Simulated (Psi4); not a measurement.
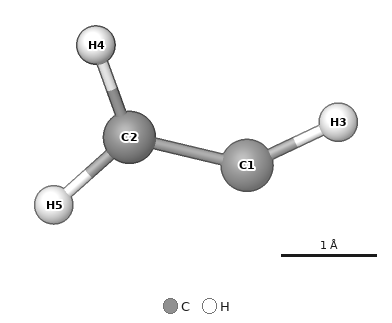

Figure 1. The input geometry (ball-and-stick view, seen at a tilt; atoms are numbered from 1 in the order of the input). Bond lengths as drawn: C–C 1.29 Å and C–H 1.06 to 1.09 Å.

## Run report: C2H3, energy and gradient calculation

The run: energy and gradient calculation of C2H3, multiplicity 2, SMILES [CH]=C. Method and program: TPSSh/cc-pVDZ, UKS (Psi4 1.11).

The geometry comes from this level: GFN2-xTB.

## Input (calc.inp)
```
memory 1600 mb

molecule molecule1 {
  0 2
  C      0.488520    -0.426400     0.565940
  C     -0.135750     0.376760    -0.223760
  H      0.488770    -1.456780     0.834720
  H     -0.941450     0.075310    -0.899950
  H      0.099910     1.431120    -0.276960
  units angstrom
  symmetry c1
}

set globals {
  reference uks
  puream true
  e_convergence 1e-09
  d_convergence 1e-08
  scf_type pk
  dft_radial_points 99
  dft_spherical_points 590
  maxiter 200
}

e_tot, wfn = gradient("tpssh/cc-pVDZ", return_wfn=True)
oeprop(wfn, "WIBERG_LOWDIN_INDICES", "QUADRUPOLE", "MAYER_INDICES")
```

Machine: 1 thread of Intel Xeon (Emerald Rapids), 16 GiB of memory available, shared host.

Command:
```bash
psi4 calc.inp calc.out -n 1
```

## The program's output
```
Psi4 1.11 release

gradient() will perform analytic gradient computation.

   => Loading Basis Set <=

    Name: CC-PVDZ
    Role: ORBITAL
    Keyword: BASIS

         ---------------------------------------------------------
                                   SCF
                              UKS Reference
                        1 Threads,   1525 MiB Core
         ---------------------------------------------------------

  ==> Geometry <==

    Molecular point group: c1
    Full point group: C1

    Geometry (in Angstrom), charge = 0, multiplicity = 2:

       Center              X                  Y                   Z               Mass
    ------------   -----------------  -----------------  -----------------  -----------------
         C            0.345025887955    -0.406208611394     0.426753890931    12.000000000000
         C           -0.279244112045     0.396951388606    -0.362946109069    12.000000000000
         H            0.345275887955    -1.436588611394     0.695533890931     1.007825032230
         H           -1.084944112045     0.095501388606    -1.039136109069     1.007825032230
         H           -0.043584112045     1.451311388606    -0.416146109069     1.007825032230

  Running in c1 symmetry.

  Rotational constants: A =      8.19835  B =      1.10791  C =      0.97601 [cm^-1]
  Rotational constants: A = 245780.45557  B =  33214.20056  C =  29260.07929 [MHz]
  Nuclear repulsion =   28.740158547655156

  Charge       = 0
  Multiplicity = 2
  Electrons    = 15
  Nalpha       = 8
  Nbeta        = 7

  ==> Algorithm <==

  SCF Algorithm Type is PK.
  DIIS enabled.
  MOM disabled.
  Fractional occupation disabled.
  Guess Type is SAD.
  Energy threshold   = 1.00e-09
  Density threshold  = 1.00e-08
  Integral threshold = 1.00e-12

  ==> Primary Basis <==

  Basis Set: CC-PVDZ
    Blend: CC-PVDZ
    Number of shells: 21
    Number of basis functions: 43
    Number of Cartesian functions: 45
    Spherical Harmonics?: true
    Max angular momentum: 2

  ==> DFT Potential <==

   => LibXC <=

    Version 7.1.2

   => Composite Functional: TPSSH <=

    TPSSh Hyb-GGA Exchange-Correlation Functional

    Deriv               =              1
    GGA                 =           TRUE
    Meta                =           TRUE

    Exchange Hybrid     =           TRUE
    MP2 Hybrid          =          FALSE

   => Exchange Functionals <=

    0.9000   Tao, Perdew, Staroverov & Scuseria

   => Exact (HF) Exchange <=

    0.1000               HF

   => Correlation Functionals <=

    1.0000   Tao, Perdew, Staroverov & Scuseria

   => LibXC Density Thresholds  <==

    XC_HYB_MGGA_XC_TPSSH:  1.00E-15

   => Molecular Quadrature <=

    Radial Scheme          =       TREUTLER
    Pruning Scheme         =           NONE
    Nuclear Scheme         =       TREUTLER

    Blocking Scheme        =         OCTREE
    BS radius alpha        =              1
    Pruning alpha          =              1
    Radial Points          =             99
    Spherical Points       =            590
    Total Points           =         279206
    Total Blocks           =           2085
    Max Points             =            256
    Max Functions          =             43
    Weights Tolerance      =       1.00E-15

  ==> Integral Setup <==

  Using in-core PK algorithm.
   Calculation information:
      Number of atoms:                   5
      Number of AO shells:              21
      Number of primitives:             59
      Number of atomic orbitals:        45
      Number of basis functions:        43

      Integral cutoff                 1.00e-12
      Number of threads:                 1

  Performing in-core PK
  Using 895862 doubles for integral storage.
  We computed 26796 shell quartets total.
  Whereas there are 26796 unique shell quartets.

  ==> DiskJK: Disk-Based J/K Matrices <==

    J tasked:                  Yes
    K tasked:                  Yes
    wK tasked:                  No
    Memory [MiB]:              270
    Schwarz Cutoff:          1E-12

  Cached 100.0% of DFT collocation blocks in 0.853 [GiB].

  Minimum eigenvalue in the overlap matrix is 4.1284136015E-03.
  Reciprocal condition number of the overlap matrix is 9.2992758183E-04.
    Using symmetric orthogonalization.

  ==> Pre-Iterations <==

  SCF Guess: Superposition of Atomic Densities via on-the-fly atomic UHF (no occupation information).

   -------------------------
    Irrep   Nso     Nmo
   -------------------------
     A         43      43
   -------------------------
    Total      43      43
   -------------------------

  ==> Iterations <==

                        Total Energy        Delta E     RMS |[F,P]|

   @UKS iter SAD:   -77.42250710853577   -7.74225e+01   0.00000e+00
   @UKS iter   1:   -77.73587044255221   -3.13363e-01   1.25326e-02 ADIIS/DIIS
   @UKS iter   2:   -77.71323905619191    2.26314e-02   1.34185e-02 ADIIS/DIIS
   @UKS iter   3:   -77.90905028842791   -1.95811e-01   1.90277e-03 ADIIS/DIIS
   @UKS iter   4:   -77.91202677625127   -2.97649e-03   1.04421e-03 ADIIS/DIIS
   @UKS iter   5:   -77.91325387294947   -1.22710e-03   9.98041e-05 DIIS
   @UKS iter   6:   -77.91330228861067   -4.84157e-05   5.40945e-05 DIIS
   @UKS iter   7:   -77.91332544003255   -2.31514e-05   2.36146e-05 DIIS
   @UKS iter   8:   -77.91333016259199   -4.72256e-06   7.05592e-06 DIIS
   @UKS iter   9:   -77.91333037164235   -2.09050e-07   8.09294e-07 DIIS
   @UKS iter  10:   -77.91333037401118   -2.36884e-09   1.60207e-07 DIIS
   @UKS iter  11:   -77.91333037407777   -6.65921e-11   3.97516e-08 DIIS
   @UKS iter  12:   -77.91333037408160   -3.82272e-12   8.17508e-09 DIIS
  Energy and wave function converged.

  ==> Post-Iterations <==

   Electrons on quadrature grid:
      Nalpha   =    7.9999999939 ; deviation = -6.061e-09
      Nbeta    =    7.0000000049 ; deviation = 4.949e-09
      Ntotal   =   14.9999999989 ; deviation = -1.112e-09

   @Spin Contamination Metric:   1.498765140E-02
   @S^2 Expected:                7.500000000E-01
   @S^2 Observed:                7.649876514E-01
   @S   Expected:                5.000000000E-01
   @S   Observed:                5.000000000E-01

    Orbital Energies [Eh]
    ---------------------

    Alpha Occupied:

       1A    -10.144106     2A    -10.126772     3A     -0.751176
       4A     -0.561925     5A     -0.445724     6A     -0.412506
       7A     -0.273149     8A     -0.221124

    Alpha Virtual:

       9A      0.001822    10A      0.092774    11A      0.098417
      12A      0.150434    13A      0.313459    14A      0.393668
      15A      0.446738    16A      0.469252    17A      0.507745
      18A      0.529484    19A      0.570532    20A      0.652743
      21A      0.740481    22A      0.789380    23A      0.829355
      24A      0.912354    25A      1.003921    26A      1.013979
      27A      1.143946    28A      1.167884    29A      1.456809
      30A      1.493514    31A      1.518044    32A      1.546111
      33A      1.594348    34A      1.713107    35A      1.886430
      36A      1.904376    37A      2.068357    38A      2.084283
      39A      2.100260    40A      2.361872    41A      2.490411
      42A      2.596972    43A      3.035125

    Beta Occupied:

       1A    -10.129464     2A    -10.127117     3A     -0.734401
       4A     -0.540987     5A     -0.432356     6A     -0.396679
       7A     -0.263323

    Beta Virtual:

       8A     -0.074088     9A      0.017780    10A      0.097308
      11A      0.110707    12A      0.157659    13A      0.325939
      14A      0.411190    15A      0.474088    16A      0.475695
      17A      0.531638    18A      0.582832    19A      0.585852
      20A      0.659873    21A      0.763906    22A      0.810963
      23A      0.852226    24A      0.926039    25A      1.017560
      26A      1.031279    27A      1.194470    28A      1.221682
      29A      1.477366    30A      1.523543    31A      1.529780
      32A      1.564813    33A      1.612146    34A      1.726653
      35A      1.905248    36A      1.914055    37A      2.100235
      38A      2.103751    39A      2.127314    40A      2.373940
      41A      2.514449    42A      2.611126    43A      3.087568

    Final Occupation by Irrep:
              A
    DOCC [     7 ]
    SOCC [     1 ]
    NA   [     8 ]
    NB   [     7 ]

  @UKS Final Energy:   -77.91333037408160

   => Energetics <=

    Nuclear Repulsion Energy =             28.7401585476551560
    One-Electron Energy =                -160.3359549682931799
    Two-Electron Energy =                  64.4692381872444287
    DFT Exchange-Correlation Energy =     -10.7867721406880186
    Empirical Dispersion Energy =           0.0000000000000000
    VV10 Nonlocal Energy =                  0.0000000000000000
    Total Energy =                        -77.9133303740815961

  UHF NO Occupations:
  HONO-2 :    6  A 1.9990239
  HONO-1 :    7  A 1.9940800
  HONO-0 :    8  A 1.0000000
  LUNO+0 :    9  A 0.0059200
  LUNO+1 :   10  A 0.0009761
  LUNO+2 :   11  A 0.0003697
  LUNO+3 :   12  A 0.0001307

Computation Completed

Properties will be evaluated at   0.000000,   0.000000,   0.000000 [a0]

Properties computed using the SCF density matrix

 Multipole Moments:

 ------------------------------------------------------------------------------------
     Multipole            Electronic (a.u.)      Nuclear  (a.u.)        Total (a.u.)
 ------------------------------------------------------------------------------------

 L = 1.  Multiply by 2.5417464519 to convert [e a0] to [Debye]
 Dipole X            :          0.5638473           -0.7342752           -0.1704279
 Dipole Y            :         -0.2032975            0.1033318           -0.0999657
 Dipole Z            :          0.5791445           -0.7122409           -0.1330964
 Magnitude           :                                                    0.2382298

 ------------------------------------------------------------------------------------

	total time  =         18 seconds =       0.30 minutes

         ------------------------------------------------------------
                                   SCF GRAD
         ------------------------------------------------------------

  ==> Geometry <==

    Molecular point group: c1
    Full point group: C1

    Geometry (in Angstrom), charge = 0, multiplicity = 2:

       Center              X                  Y                   Z               Mass
    ------------   -----------------  -----------------  -----------------  -----------------
         C            0.345025887955    -0.406208611394     0.426753890931    12.000000000000
         C           -0.279244112045     0.396951388606    -0.362946109069    12.000000000000
         H            0.345275887955    -1.436588611394     0.695533890931     1.007825032230
         H           -1.084944112045     0.095501388606    -1.039136109069     1.007825032230
         H           -0.043584112045     1.451311388606    -0.416146109069     1.007825032230

  Nuclear repulsion =   28.740158547655156

  ==> Basis Set <==

  Basis Set: CC-PVDZ
    Blend: CC-PVDZ
    Number of shells: 21
    Number of basis functions: 43
    Number of Cartesian functions: 45
    Spherical Harmonics?: true
    Max angular momentum: 2

  ==> DirectJKGrad: Integral-Direct SCF Gradients <==

    Gradient:                    1
    J tasked:                  Yes
    K tasked:                  Yes
    wK tasked:                  No
    Integrals threads:           1
    Schwarz Cutoff:          1E-12

  ==> DFT Potential <==

   => LibXC <=

    Version 7.1.2

   => Composite Functional: TPSSH <=

    TPSSh Hyb-GGA Exchange-Correlation Functional

    Deriv               =              1
    GGA                 =           TRUE
    Meta                =           TRUE

    Exchange Hybrid     =           TRUE
    MP2 Hybrid          =          FALSE

   => Exchange Functionals <=

    0.9000   Tao, Perdew, Staroverov & Scuseria

   => Exact (HF) Exchange <=

    0.1000               HF

   => Correlation Functionals <=

    1.0000   Tao, Perdew, Staroverov & Scuseria

   => LibXC Density Thresholds  <==

    XC_HYB_MGGA_XC_TPSSH:  1.00E-15

   => Molecular Quadrature <=

    Radial Scheme          =       TREUTLER
    Pruning Scheme         =           NONE
    Nuclear Scheme         =       TREUTLER

    Blocking Scheme        =         OCTREE
    BS radius alpha        =              1
    Pruning alpha          =              1
    Radial Points          =             99
    Spherical Points       =            590
    Total Points           =         279206
    Total Blocks           =           2085
    Max Points             =            256
    Max Functions          =             43
    Weights Tolerance      =       1.00E-15

  -Total Gradient:
     Atom            X                  Y                   Z
    ------   -----------------  -----------------  -----------------
       1       -0.016477691178     0.005513388684    -0.016952452344
       2        0.015656063446    -0.017697771308     0.019377257287
       3       -0.000029950650     0.018413250224    -0.004732574142
       4        0.004522216039     0.005203684894     0.002796186303
       5       -0.003671390314    -0.011432579851    -0.000489237874

	total time  =          3 seconds =       0.05 minutes

Properties will be evaluated at   0.000000,   0.000000,   0.000000 [a0]
OEProp: No title given, name of density matrix used for the following properties is 'SCF alpha density'

 Multipole Moments:

 ------------------------------------------------------------------------------------
     Multipole            Electronic (a.u.)      Nuclear  (a.u.)        Total (a.u.)
 ------------------------------------------------------------------------------------

 L = 1.  Multiply by 2.5417464519 to convert [e a0] to [Debye]
 Dipole X            :          0.5638473           -0.7342752           -0.1704279
 Dipole Y            :         -0.2032975            0.1033318           -0.0999657
 Dipole Z            :          0.5791445           -0.7122409           -0.1330964
 Magnitude           :                                                    0.2382298

 L = 2.  Multiply by 1.3450342976 to convert [e a0^2] to [Debye ang]
 Quadrupole XX       :        -18.8039258            8.8574534           -9.9464724
 Quadrupole XY       :          7.6537898           -7.7452116           -0.0914218
 Quadrupole XZ       :         -9.6592812           10.2748222            0.6155411
 Quadrupole YY       :        -29.9007527           21.8358728           -8.0648799
 Quadrupole YZ       :         12.1433488          -12.8805844           -0.7372356
 Quadrupole ZZ       :        -22.7371888           12.9266883           -9.8105005
 Traceless XX        :          5.0100300           -5.6825514           -0.6725215
 Traceless YY        :         -6.0867969            7.2958680            1.2090710
 Traceless ZZ        :          1.0767670           -1.6133165           -0.5365495

 ------------------------------------------------------------------------------------

  Mayer Bond Indices:

  Total Bond Index:
  Irrep: 1 Size: 5 x 5

                 1                   2                   3                   4                   5

    1     0.00000000000000     2.10426544511775     0.97990297821449     0.04493852550609     0.04511177802813
    2     2.10426544511775     0.00000000000000    -0.00201831997731     0.93144682369557     0.93231492490198
    3     0.97990297821449    -0.00201831997731     0.00000000000000     0.00001956255100     0.01154508700975
    4     0.04493852550609     0.93144682369557     0.00001956255100     0.00000000000000    -0.01439204535525
    5     0.04511177802813     0.93231492490198     0.01154508700975    -0.01439204535525     0.00000000000000

  Alpha Contribution:
  Irrep: 1 Size: 5 x 5

                 1                   2                   3                   4                   5

    1     0.00000000000000     1.04631709022074     0.48759434712727     0.00611389643892     0.01184287824323
    2     1.04631709022074     0.00000000000000    -0.00096194138713     0.48033450783846     0.47273783585384
    3     0.48759434712727    -0.00096194138713     0.00000000000000     0.00046100330306     0.00850299381801
    4     0.00611389643892     0.48033450783846     0.00046100330306     0.00000000000000    -0.00948996341364
    5     0.01184287824323     0.47273783585384     0.00850299381801    -0.00948996341364     0.00000000000000

  Beta Contribution:
  Irrep: 1 Size: 5 x 5

                 1                   2                   3                   4                   5

    1     0.00000000000000     1.05794835489701     0.49230863108722     0.03882462906717     0.03326889978490
    2     1.05794835489701     0.00000000000000    -0.00105637859017     0.45111231585712     0.45957708904814
    3     0.49230863108722    -0.00105637859017     0.00000000000000    -0.00044144075206     0.00304209319174
    4     0.03882462906717     0.45111231585712    -0.00044144075206     0.00000000000000    -0.00490208194161
    5     0.03326889978490     0.45957708904814     0.00304209319174    -0.00490208194161     0.00000000000000

  Atomic Valences:

 #  #
 Irrep: 1
      1:    3.174218726866462
      2:    3.966008873737999
      3:    0.989449307797933
      4:    0.962012866397410
      5:    0.974579744584612

  Wiberg Bond Indices using Orthogonal Lowdin Orbitals:

  Total Bond Index:
  Irrep: 1 Size: 5 x 5

                 1                   2                   3                   4                   5

    1     0.00000000000000     2.30155255545453     1.01506647300898     0.13249351647281     0.11648259380474
    2     2.30155255545453     0.00000000000000     0.09367763699378     0.93000621913199     0.94125875532530
    3     1.01506647300898     0.09367763699378     0.00000000000000     0.00559458762501     0.01426447222591
    4     0.13249351647281     0.93000621913199     0.00559458762501     0.00000000000000     0.04021737768001
    5     0.11648259380474     0.94125875532530     0.01426447222591     0.04021737768001     0.00000000000000

  Alpha Contribution:
  Irrep: 1 Size: 5 x 5

                 1                   2                   3                   4                   5

    1     0.00000000000000     1.18722210996557     0.53012350166394     0.05914610095430     0.05278975349163
    2     1.18722210996557     0.00000000000000     0.04931283108027     0.48157192615596     0.47803180666969
    3     0.53012350166394     0.04931283108027     0.00000000000000     0.00324218302723     0.00898284378276
    4     0.05914610095430     0.48157192615596     0.00324218302723     0.00000000000000     0.01994771603559
    5     0.05278975349163     0.47803180666969     0.00898284378276     0.01994771603559     0.00000000000000

  Beta Contribution:
  Irrep: 1 Size: 5 x 5

                 1                   2                   3                   4                   5

    1     0.00000000000000     1.11433044548896     0.48494297134505     0.07334741551851     0.06369284031311
    2     1.11433044548896     0.00000000000000     0.04436480591351     0.44843429297603     0.46322694865561
    3     0.48494297134505     0.04436480591351     0.00000000000000     0.00235240459778     0.00528162844314
    4     0.07334741551851     0.44843429297603     0.00235240459778     0.00000000000000     0.02026966164442
    5     0.06369284031311     0.46322694865561     0.00528162844314     0.02026966164442     0.00000000000000

  Atomic Valences:

 #  #
 Irrep: 1
      1:    3.565595138741064
      2:    4.266495166905605
      3:    1.128603169853690
      4:    1.108311700909821
      5:    1.112223199035954

    Psi4 run time: 0:00:21.26
```

## Key numbers

| quantity | value |
| --- | --- |
| outcome | converged |
| total energy | −77.913330 hartree |
| basis functions | 43 |
| largest force | 1.571 eV/Å |
| ⟨S²⟩ | 0.765 |
| dipole moment | 0.61 D |
| wall time | 23 s |
| peak memory | 1.1 GiB |
